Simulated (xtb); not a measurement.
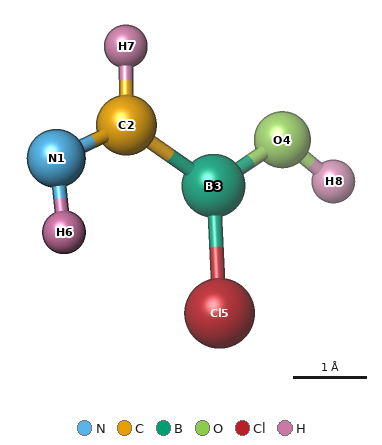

Figure 1. The input geometry (ball-and-stick view, seen at an oblique angle; atoms are numbered from 1 in the order of the input). Bond lengths as drawn: B–C 1.57 Å, B–Cl 1.77 Å, B–O 1.34 Å, C–H 1.10 Å, C–N 1.27 Å, H–N 1.02 Å and H–O 0.96 Å.

CH3BClNO (charge +1): energy and gradient calculation

The run: energy and gradient calculation of CH3BClNO, charge +1, multiplicity 2. Method and program: GFN2-xTB (xtb 6.7.1).

The geometry is that of the parent species in another charge or spin state. The geometry comes from this level: PBE0-D4/def2-TZVP.

## Log
```
* xtb version 6.7.1
   ID    Z sym.   atoms
    1    7 N      1
    2    6 C      2
    3    5 B      3
    4    8 O      4
    5   17 Cl     5
    6    1 H      6-8

           -------------------------------------------------
          |                Calculation Setup                |
           -------------------------------------------------

          program call               : xtb in.coord --gfn 2 --grad --json
          coordinate file            : in.coord
          omp threads                :                     1

           -------------------------------------------------
          |                 G F N 2 - x T B                 |
           -------------------------------------------------

      * Hamiltonian:
        H0-scaling (s, p, d)           1.850000    2.230000    2.230000
        zeta-weighting                 0.500000
      * Dispersion:
        s8                             2.700000
        a1                             0.520000
        a2                             5.000000
        s9                             5.000000
      * Repulsion:
        kExp                           1.500000    1.000000
        rExp                           1.000000
      * Coulomb:
        alpha                          2.000000
        third order                    shell-resolved
        anisotropic                    true
        a3                             3.000000
        a5                             4.000000
        cn-shift                       1.200000
        cn-exp                         4.000000
        max-rad                        5.000000

          ...................................................
          :                      SETUP                      :
          :.................................................:
          :  # basis functions                  29          :
          :  # atomic orbitals                  28          :
          :  # shells                           14          :
          :  # electrons                        27          :
          :  max. iterations                   250          :
          :  Hamiltonian                  GFN2-xTB          :
          :  restarted?                      false          :
          :  GBSA solvation                  false          :
          :  PC potential                    false          :
          :  electronic temp.          300.0000000     K    :
          :  accuracy                    1.0000000          :
          :  -> integral cutoff          0.2500000E+02      :
          :  -> integral neglect         0.1000000E-07      :
          :  -> SCF convergence          0.1000000E-05 Eh   :
          :  -> wf. convergence          0.1000000E-03 e    :
          :  Broyden damping             0.4000000          :
          :  net charge                          1          :
          :  unpaired electrons                  1          :
          ...................................................

 iter      E             dE          RMSdq      gap      omega  full diag
   1    -15.8706809 -0.158707E+02  0.854E+00    2.34       0.0  T
   2    -15.8585639  0.121170E-01  0.790E+00    2.45       1.0  T
   3    -16.0557287 -0.197165E+00  0.386E+00    2.70       1.0  T
   4    -16.0274433  0.282854E-01  0.289E+00    2.40       1.0  T
   5    -16.0649841 -0.375409E-01  0.159E+00    2.60       1.0  T
   6    -16.0728903 -0.790616E-02  0.827E-01    2.64       1.0  T
   7    -16.0742603 -0.137004E-02  0.620E-01    2.62       1.0  T
   8    -16.0743752 -0.114871E-03  0.424E-01    2.59       1.0  T
   9    -16.0751967 -0.821461E-03  0.175E-01    2.60       1.0  T
  10    -16.0752714 -0.747384E-04  0.112E-01    2.60       1.0  T
  11    -16.0753094 -0.379642E-04  0.579E-02    2.60       1.0  T
  12    -16.0753175 -0.808792E-05  0.395E-02    2.60       1.0  T
  13    -16.0753206 -0.315856E-05  0.212E-02    2.60       1.7  T
  14    -16.0753226 -0.201125E-05  0.397E-03    2.60       8.9  T
  15    -16.0753227 -0.449725E-07  0.130E-03    2.60      27.1  T
  16    -16.0753227 -0.590227E-08  0.114E-03    2.60      31.1  T
  17    -16.0753227 -0.372824E-08  0.251E-04    2.60     140.9  T
  18    -16.0753227 -0.220314E-09  0.188E-04    2.60     187.7  T

   *** convergence criteria satisfied after 18 iterations ***

         #    Occupation            Energy/Eh            Energy/eV
      -------------------------------------------------------------
         1        2.0000           -1.2562422             -34.1841
       ...           ...                  ...                  ...
         8        2.0000           -0.7509864             -20.4354
         9        2.0000           -0.7269358             -19.7809
        10        2.0000           -0.7241372             -19.7048
        11        2.0000           -0.6923946             -18.8410
        12        2.0000           -0.6563498             -17.8602
        13        1.9998           -0.6545350             -17.8108
        14        1.0002           -0.6380520             -17.3623 (HOMO)
        15                         -0.5425287             -14.7630 (LUMO)
        16                         -0.4067103             -11.0672
        17                         -0.2670237              -7.2661
        18                         -0.2126181              -5.7856
        19                         -0.2048882              -5.5753
       ...                                ...                  ...
        28                          0.3401762               9.2567
      -------------------------------------------------------------
                  HL-Gap            0.0955233 Eh            2.5993 eV
             Fermi-level           -0.6182591 Eh          -16.8237 eV

 SCC (total)                   0 d,  0 h,  0 min,  0.004 sec
 SCC setup                      ...        0 min,  0.000 sec (  1.456%)
 Dispersion                     ...        0 min,  0.000 sec (  0.737%)
 classical contributions        ...        0 min,  0.000 sec (  0.247%)
 integral evaluation            ...        0 min,  0.001 sec ( 14.880%)
 iterations                     ...        0 min,  0.002 sec ( 57.823%)
 molecular gradient             ...        0 min,  0.001 sec ( 23.103%)
 printout                       ...        0 min,  0.000 sec (  1.573%)

         :::::::::::::::::::::::::::::::::::::::::::::::::::::
         ::                     SUMMARY                     ::
         :::::::::::::::::::::::::::::::::::::::::::::::::::::
         :: total energy             -15.951432046700 Eh    ::
         :: gradient norm              0.130835749994 Eh/a0 ::
         :: HOMO-LUMO gap              2.599321555516 eV    ::
         ::.................................................::
         :: SCC energy               -16.075320866898 Eh    ::
         :: -> isotropic ES            0.150444878784 Eh    ::
         :: -> anisotropic ES         -0.011984918172 Eh    ::
         :: -> anisotropic XC          0.005839302636 Eh    ::
         :: -> dispersion             -0.003624014205 Eh    ::
         :: repulsion energy           0.123888820198 Eh    ::
         :: add. restraining           0.000000000000 Eh    ::
         :: total charge               1.000000000000 e     ::
         :::::::::::::::::::::::::::::::::::::::::::::::::::::

           -------------------------------------------------
          |                Property Printout                |
           -------------------------------------------------

    * Orbital Energies and Occupations

         #    Occupation            Energy/Eh            Energy/eV
      -------------------------------------------------------------
         1        2.0000           -1.2562422             -34.1841
         2        2.0000           -0.9231174             -25.1193
         3        2.0000           -0.9012449             -24.5241
         4        2.0000           -0.8385680             -22.8186
         5        2.0000           -0.8059699             -21.9316
         6        2.0000           -0.7769262             -21.1412
         7        2.0000           -0.7622390             -20.7416
         8        2.0000           -0.7509864             -20.4354
         9        2.0000           -0.7269358             -19.7809
        10        2.0000           -0.7241372             -19.7048
        11        2.0000           -0.6923946             -18.8410
        12        2.0000           -0.6563498             -17.8602
        13        1.9998           -0.6545350             -17.8108
        14        1.0002           -0.6380520             -17.3623 (HOMO)
        15                         -0.5425287             -14.7630 (LUMO)
        16                         -0.4067103             -11.0672
        17                         -0.2670237              -7.2661
        18                         -0.2126181              -5.7856
        19                         -0.2048882              -5.5753
        20                         -0.2036202              -5.5408
        21                         -0.1894491              -5.1552
        22                         -0.1362106              -3.7065
        23                         -0.1214209              -3.3040
        24                         -0.0726342              -1.9765
        25                          0.0473531               1.2885
       ...                                ...                  ...
        28                          0.3401762               9.2567
      -------------------------------------------------------------
                  HL-Gap            0.0955233 Eh            2.5993 eV
             Fermi-level           -0.6182591 Eh          -16.8237 eV

     #   Z          covCN         q      C6AA      α(0)
     1   7 N        1.771    -0.033    22.560     7.033
     2   6 C        2.738     0.045    26.975     8.504
     3   5 B        2.510     0.412    17.038     7.183
     4   8 O        1.596    -0.313    19.277     5.925
     5  17 Cl       0.828     0.010    98.812    15.207
     6   1 H        0.860     0.271     0.807     1.407
     7   1 H        0.924     0.223     0.990     1.556
     8   1 H        0.805     0.385     0.513     1.125

 Mol. C6AA /au·bohr⁶  :        956.324609
 Mol. C8AA /au·bohr⁸  :      28513.161851
 Mol. α(0) /au        :         47.939815

Wiberg/Mayer (AO) data.
largest (>0.10) Wiberg bond orders for each atom

 ---------------------------------------------------------------------------
     #   Z sym  total        # sym  WBO       # sym  WBO       # sym  WBO
 ---------------------------------------------------------------------------
     1   7 N    3.363 --     2 C    2.146     6 H    0.886     5 Cl   0.207
     2   6 C    3.896 --     1 N    2.146     7 H    0.859     3 B    0.807
     3   5 B    3.433 --     4 O    1.426     5 Cl   1.124     2 C    0.807
     4   8 O    2.393 --     3 B    1.426     8 H    0.825
     5  17 Cl   1.514 --     3 B    1.124     1 N    0.207
     6   1 H    0.925 --     1 N    0.886
     7   1 H    0.946 --     2 C    0.859
     8   1 H    0.852 --     4 O    0.825
 ---------------------------------------------------------------------------

Topologies differ in total number of bonds
Writing topology from bond orders to xtbtopo.mol

molecular dipole:
                 x           y           z       tot (Debye)
 q only:        0.077       0.018      -0.182
   full:        0.337      -0.084      -0.903       2.460
molecular quadrupole (traceless):
                xx          xy          yy          xz          yz          zz
 q only:       -5.171      -2.409       5.656      -2.349       3.423      -0.485
  q+dip:       -6.372      -2.210       3.189      -4.229       3.032       3.183
   full:       -5.041      -2.044       2.230      -3.585       3.305       2.811

           -------------------------------------------------
          | TOTAL ENERGY              -15.951432046700 Eh   |
          | GRADIENT NORM               0.130835749994 Eh/α |
          | HOMO-LUMO GAP               2.599321555516 eV   |
           -------------------------------------------------

------------------------------------------------------------------------
------------------------------------------------------------------------
 total:
 *  cpu-time:     0 d,  0 h,  0 min,  0.010 sec
 * ratio c/w:     1.000 speedup
 SCF:
 *  cpu-time:     0 d,  0 h,  0 min,  0.004 sec
 * ratio c/w:     1.000 speedup
```

## Standard error
```
normal termination of xtb
```

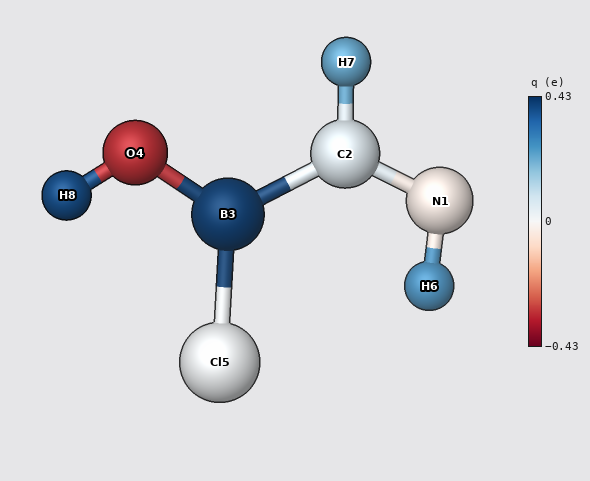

Figure 2. Mulliken charges, as the colour of each atom (ball-and-stick view, seen at a tilt; atoms are numbered from 1 in the order of the input). By element: N −0.03, C +0.04, B +0.41, O −0.31, Cl +0.01 and H +0.22 to +0.38 e.

This output came from the following input.

## Input file (in.coord)
```
$coord angs
    -0.4285000     1.7456000     0.7437000  N
    -0.3227000     0.4821000     0.8124000  C
     0.1723000    -0.4719000    -0.3340000  B
     0.2301000    -1.7932000    -0.1055000  O
     0.6444000     0.2035000    -1.9015000  Cl
    -0.1410000     2.0728000    -0.1837000  H
    -0.6046000     0.0182000     1.7644000  H
     0.5421000    -2.3141000    -0.8517000  H
$end
```

## File .CHRG
```
1
```

## File .UHF
```
1
```

Run as:
```bash
xtb in.coord --gfn 2 --grad --json > xtb.out
```

## Summary

- outcome: converged
- electrons treated: 27
- total energy: −15.951432 hartree
- dispersion energy: −0.003624 hartree
- basis functions: 29
- largest force: 3.971 eV/Å
- hardware: 1 thread of Intel Xeon (Granite Rapids), 64 GiB of memory available, shared host
- peak memory: 0.071 GiB
